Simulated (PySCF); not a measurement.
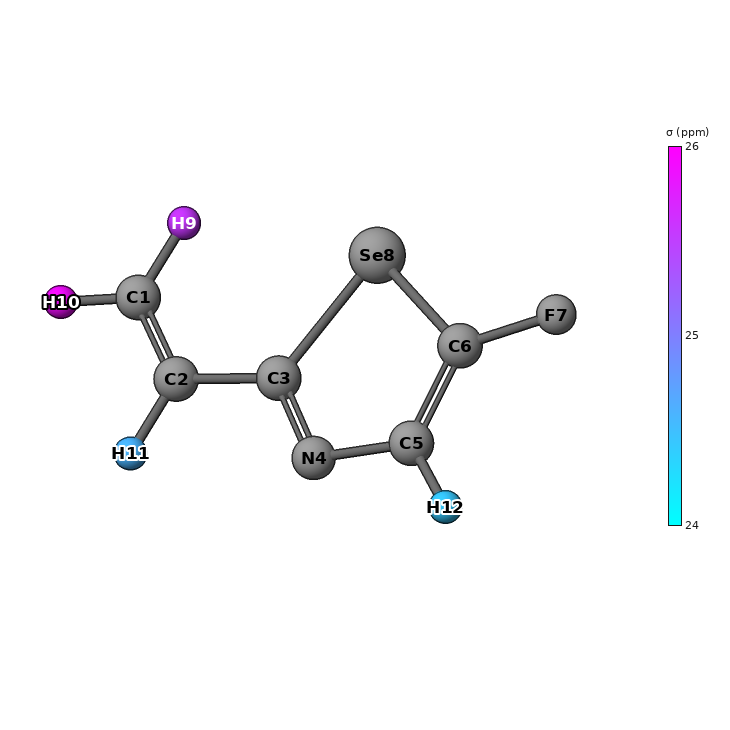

Atoms are coloured by their isotropic NMR shieldings (H only, the others grey). Computed geometry: GFN2-xTB optimisation. No frequency run is at hand to confirm it as a minimum. Level of theory: GIAO PBE0/pcSseg-1 NMR shielding, non-relativistic, gas phase (PySCF 2.14.0).

Which H atom is the most shielded (lowest chemical shift)?

H10 (25.89 ppm).

Which H atom is the least shielded (highest chemical shift)?

H12 (24.43 ppm).

How wide is the range of H shifts?

1.47 ppm.

List the isotropic NMR shieldings of the H atoms.

| atom | σ (ppm) |
| --- | --- |
| H9 | 25.56 |
| H10 | 25.89 |
| H11 | 24.59 |
| H12 | 24.43 |

The geometry is semi-empirical. Around Se such bond lengths and angles can be off by a tenth of an ångström or more and by several degrees, and values that hang on the shape move with them.

The PBE0/pcSseg-1 NMR shielding run behind this (12 atoms in its input) took 31 s on one thread of Arm Neoverse V2, with a peak memory of 0.89 GiB. The host was shared with other jobs.
